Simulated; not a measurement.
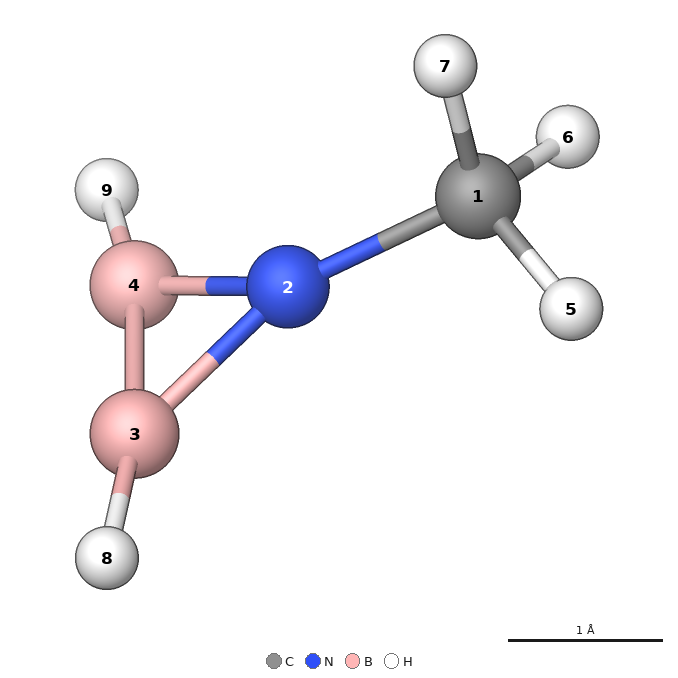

Orthographic view with a scale bar. The geometry was computed by an optimisation with PBE-D4/def2-SVP. No frequency run is at hand to confirm it as a minimum.

Reconstruct the coordinates (Å) as seen: x to the right, y up, z towards the viewer, origin at the mean of the atomic positions.

```xyz
9
CH5B2N
C    1.07   0.50   0.38
N   -0.18  -0.09  -0.07
B   -1.18  -1.05   0.22
B   -1.18  -0.08  -1.07
H    1.68  -0.23   0.94
H    1.65   0.89  -0.48
H    0.85   1.36   1.06
H   -1.36  -1.86   1.09
H   -1.36   0.55  -2.09
```

Timing: a run of the calculation behind this (9 atoms in its input) took 15 s of wall time on 2 threads of Intel Xeon Platinum 8259CL. The host was shared, so the time is rough. The program was a development build.
